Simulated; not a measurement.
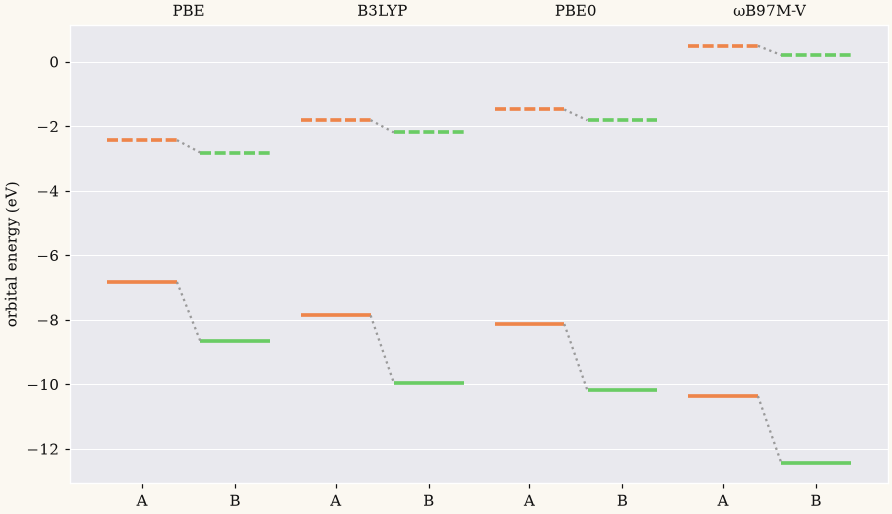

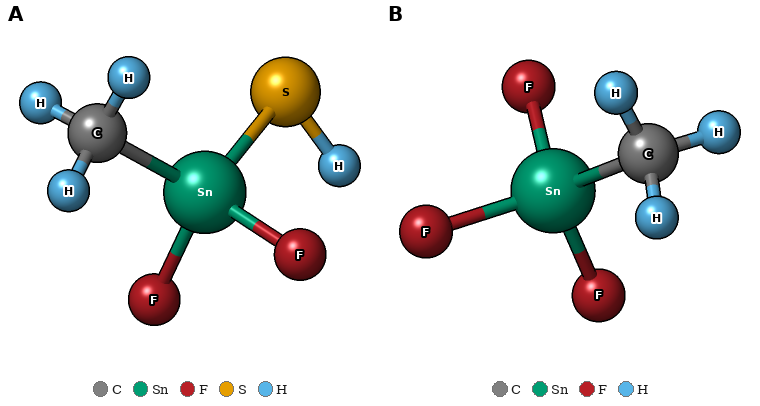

One change: A, CH₄F₂SSn (SMILES [CH3][Sn]([F])([F])[SH]), becomes B, CH₃F₃Sn (SMILES [CH3][Sn]([F])([F])[F]). SH on Sn is replaced by F. HOMO (solid) and LUMO (dashed) computed in def2-TZVPP at PBE0-D4/def2-TZVP geometries, both minima by their frequencies, gas phase. Empty levels above zero depend strongly on the basis.

**What does the change do to HOMO and LUMO?**

PBE: the HOMO falls by 1.82 eV, the LUMO falls by 0.38 eV, and the separation goes from 4.40 to 5.83 eV. B3LYP: the HOMO falls by 2.09 eV, the LUMO falls by 0.38 eV, and the separation goes from 6.05 to 7.76 eV. PBE0: the HOMO falls by 2.06 eV, the LUMO falls by 0.33 eV, and the separation goes from 6.65 to 8.38 eV. ωB97M-V: the HOMO falls by 2.06 eV, the LUMO falls by 0.29 eV, and the separation goes from 10.86 to 12.64 eV.

**Do the functionals agree on the effect?**

They agree on the direction for both levels; the HOMO shift lies between −2.09 and −1.82 eV and the LUMO shift between −0.38 and −0.29 eV, while the separations themselves differ by up to 6.8 eV between functionals.

Note: core potentials past krypton; spin-orbit coupling is left out, and with Sn it can shift these values.
